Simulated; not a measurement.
**NS: frequency calculation**

- system: NS (Mononitrogen monosulfide), multiplicity 2
- method: PBE/def2-SVP, UKS

The geometry was optimised with PBE/def2-SVP.

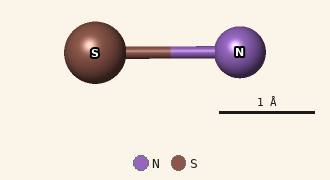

Figure 1. The input geometry (ball-and-stick view, seen on its broad side).

### The input
```yaml
crystal:
  periodic: [false, false, false]
  atoms:
    - symbol: N
      position_ang: [0.000000, -0.000000, -0.030188]
    - symbol: S
      position_ang: [-0.000000, 0.000000, 1.493368]
basis:
  gaussian: {orbitals: def2-SVP}
total_charge: 0
magnetization: {spin_polarized: true, initial_magnetization: 1}
hamiltonian: {xc: pbe}
phonons: {temperatures: {t_min: 298.15, t_max: 298.15, t_step: 1}}
```

Machine: 1 thread of Arm Neoverse V1, 24 GiB of memory available, shared host.

Command:
```bash
dft run molecule.yaml --threads 1 --pin off --max-ram 3480MiB --events-out events.jsonl --progress --plain --runs-dir runs
```

### What the program printed
```
Functional definition: PBE
  name "PBE"
  parameter kappa = 0.804
  parameter beta = 0.06672455060314922
  exchange = pbe_x(kappa = kappa, mu = beta*pi^2/3)
  correlation = pbe_c(beta = beta)
377 factors; their error is unknown
mean field evaluation 1: about -12302.8987 eV, gradient 4.5e1 eV
mean field evaluation 2: about -12248.2326 eV, gradient 9.8e1 eV
mean field evaluation 4: about -12312.0174 eV, gradient 5.7e0 eV
mean field evaluation 8: about -12312.2038 eV, gradient 5.1e-2 eV
mean field evaluation 16: about -12312.1757 eV, gradient 1.4e-5 eV
mean field evaluation 32: about -12312.1757 eV, gradient 7.9e-6 eV
mean field -12312.17574781 eV, -452.4641132397 hartree, gradient 1.4e-5 eV, S^2 0.752836; 1 other end points of the search recorded, 0 dependent functions left out
the calculation of the forces begins
reference -12312.17576023 eV, -452.4641136961 hartree; 12, 11 occupied and 20, 21 virtual orbitals, 377 factors
these checks for a lower state are left out or cut short: stability, starts, cluster_reference, orbital_swaps, neighbouring_geometries, increment
377 factors; their error is unknown
mean field -12312.17574782 eV, -452.4641132398 hartree, gradient 2.0e-7 eV, S^2 0.752836; 0 other end points of the search recorded, 0 dependent functions left out
the calculation of the forces begins
reference -12312.17576023 eV, -452.4641136961 hartree; 12, 11 occupied and 20, 21 virtual orbitals, 377 factors
these checks for a lower state are left out or cut short: stability, starts, cluster_reference, orbital_swaps, neighbouring_geometries, increment
377 factors; their error is unknown
mean field -12312.17574782 eV, -452.4641132398 hartree, gradient 2.0e-7 eV, S^2 0.752836; 0 other end points of the search recorded, 0 dependent functions left out
the calculation of the forces begins
reference -12312.17576023 eV, -452.4641136961 hartree; 12, 11 occupied and 20, 21 virtual orbitals, 377 factors
these checks for a lower state are left out or cut short: stability, starts, cluster_reference, orbital_swaps, neighbouring_geometries, increment
377 factors; their error is unknown
mean field -12312.17574782 eV, -452.4641132398 hartree, gradient 2.1e-7 eV, S^2 0.752836; 0 other end points of the search recorded, 0 dependent functions left out
the calculation of the forces begins
reference -12312.17576023 eV, -452.4641136961 hartree; 12, 11 occupied and 20, 21 virtual orbitals, 377 factors
these checks for a lower state are left out or cut short: stability, starts, cluster_reference, orbital_swaps, neighbouring_geometries, increment
377 factors; their error is unknown
mean field -12312.17574782 eV, -452.4641132398 hartree, gradient 2.1e-7 eV, S^2 0.752836; 0 other end points of the search recorded, 0 dependent functions left out
the calculation of the forces begins
reference -12312.17576023 eV, -452.4641136961 hartree; 12, 11 occupied and 20, 21 virtual orbitals, 377 factors
these checks for a lower state are left out or cut short: stability, starts, cluster_reference, orbital_swaps, neighbouring_geometries, increment
377 factors; their error is unknown
mean field evaluation 64: about -12312.2040 eV, gradient 1.3e-1 eV
mean field -12312.17558320 eV, -452.4641071901 hartree, gradient 2.6e-6 eV, S^2 0.752802; 0 other end points of the search recorded, 0 dependent functions left out
the calculation of the forces begins
reference -12312.17559561 eV, -452.4641076465 hartree; 12, 11 occupied and 20, 21 virtual orbitals, 377 factors
these checks for a lower state are left out or cut short: stability, starts, cluster_reference, orbital_swaps, neighbouring_geometries, increment
377 factors; their error is unknown
mean field -12312.17558643 eV, -452.4641073090 hartree, gradient 2.7e-6 eV, S^2 0.752871; 0 other end points of the search recorded, 0 dependent functions left out
the calculation of the forces begins
reference -12312.17559885 eV, -452.4641077652 hartree; 12, 11 occupied and 20, 21 virtual orbitals, 377 factors
these checks for a lower state are left out or cut short: stability, starts, cluster_reference, orbital_swaps, neighbouring_geometries, increment
377 factors; their error is unknown
mean field -12312.17574782 eV, -452.4641132398 hartree, gradient 2.0e-7 eV, S^2 0.752836; 0 other end points of the search recorded, 0 dependent functions left out
the calculation of the forces begins
reference -12312.17576023 eV, -452.4641136961 hartree; 12, 11 occupied and 20, 21 virtual orbitals, 377 factors
these checks for a lower state are left out or cut short: stability, starts, cluster_reference, orbital_swaps, neighbouring_geometries, increment
377 factors; their error is unknown
mean field -12312.17574782 eV, -452.4641132398 hartree, gradient 2.0e-7 eV, S^2 0.752836; 0 other end points of the search recorded, 0 dependent functions left out
the calculation of the forces begins
reference -12312.17576023 eV, -452.4641136961 hartree; 12, 11 occupied and 20, 21 virtual orbitals, 377 factors
these checks for a lower state are left out or cut short: stability, starts, cluster_reference, orbital_swaps, neighbouring_geometries, increment
377 factors; their error is unknown
mean field evaluation 96: about -12312.1757 eV, gradient 9.8e-7 eV
mean field -12312.17574782 eV, -452.4641132398 hartree, gradient 2.1e-7 eV, S^2 0.752836; 0 other end points of the search recorded, 0 dependent functions left out
the calculation of the forces begins
reference -12312.17576023 eV, -452.4641136961 hartree; 12, 11 occupied and 20, 21 virtual orbitals, 377 factors
these checks for a lower state are left out or cut short: stability, starts, cluster_reference, orbital_swaps, neighbouring_geometries, increment
377 factors; their error is unknown
mean field -12312.17574782 eV, -452.4641132398 hartree, gradient 2.1e-7 eV, S^2 0.752836; 0 other end points of the search recorded, 0 dependent functions left out
the calculation of the forces begins
reference -12312.17576023 eV, -452.4641136961 hartree; 12, 11 occupied and 20, 21 virtual orbitals, 377 factors
these checks for a lower state are left out or cut short: stability, starts, cluster_reference, orbital_swaps, neighbouring_geometries, increment
377 factors; their error is unknown
mean field -12312.17558643 eV, -452.4641073090 hartree, gradient 2.7e-6 eV, S^2 0.752871; 0 other end points of the search recorded, 0 dependent functions left out
the calculation of the forces begins
reference -12312.17559885 eV, -452.4641077652 hartree; 12, 11 occupied and 20, 21 virtual orbitals, 377 factors
these checks for a lower state are left out or cut short: stability, starts, cluster_reference, orbital_swaps, neighbouring_geometries, increment
377 factors; their error is unknown
mean field -12312.17558320 eV, -452.4641071901 hartree, gradient 2.6e-6 eV, S^2 0.752802; 0 other end points of the search recorded, 0 dependent functions left out
the calculation of the forces begins
reference -12312.17559561 eV, -452.4641076465 hartree; 12, 11 occupied and 20, 21 virtual orbitals, 377 factors
Total energy: -12312.17576023 eV, -452.4641136961 hartree
Atom 0 at     0.000000     0.000000    -0.030188 Å, force     0.000000     0.000000    -0.000327 eV/Å
Atom 1 at     0.000000     0.000000     1.493368 Å, force    -0.000000    -0.000000     0.000327 eV/Å
Dipole moment:    -0.000000    -0.000000     0.362892 e Å
Vibrations: 1206.27 cm⁻¹, zero-point energy 0.074779 eV
```

### Results in brief

```csv
quantity,value
outcome,converged
total energy,−452.464114 hartree
basis functions,32
largest force,0.000 eV/Å
⟨S²⟩,0.753
zero-point energy,0.002748 hartree
dipole moment,1.74 D
"wavenumbers, lowest and highest",1206 cm⁻¹
wall time,5.7 s
peak memory,0.085 GiB
```
